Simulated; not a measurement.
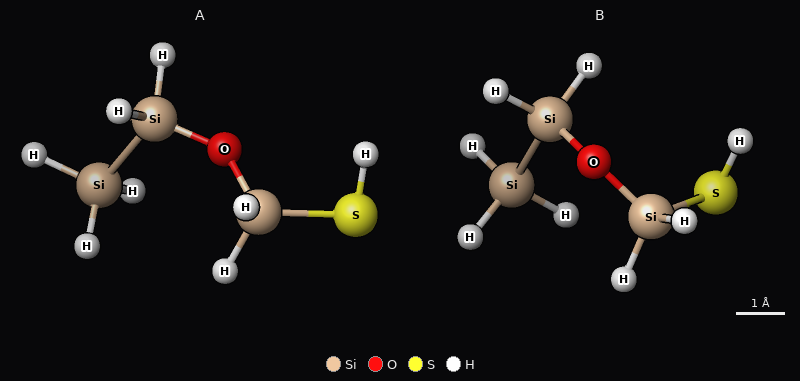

Two geometries of Si3H8SO (coarse preliminary run), drawn at one scale. One is the start of a relaxation, the other its converged end. A ball-and-stick model, seen at a tilt.

All numbers below come from RKS PBE-D4/def2-SVP. Set-up: force threshold 0.03 eV/Å; at most 200 steps.

Which geometry has the lower energy?

Answer. Structure B is the relaxed one. The start comes from a force field. Over 29 accepted moves (31 points after the start) the energy falls by 7.78 kcal/mol. Largest force component: 2.1 eV/Å at the start, 0.019 eV/Å at the end. The line search rejected the trial steps at points 10, 29 of the run, counted from 0. The forces were under the threshold at step 6 (counted from 0), but the run went on from there. The largest move after the best rigid fit is that of the S atom, 1.38 Å. Largest moves by element: S 1.38 Å, O 1.32 Å, H 1.06 Å, Si 0.34 Å. Among the contacts that change: H–Si 1.435 → 1.507 Å, O–Si 1.634 → 1.693 Å, Si–Si 2.304 → 2.359 Å, S–Si 2.105 → 2.160 Å. Among the angles between lasting bonds that change: Si–O–Si 140.1° → 133.2°, S–Si–H 110.0° → 103.6°, O–Si–H 105.3° → 111.3°. Among other motions, groups turn about O–Si by about 130°, O–Si by about 115°. The run took 52 s on 4 threads of Arm Neoverse V1 (shared host).
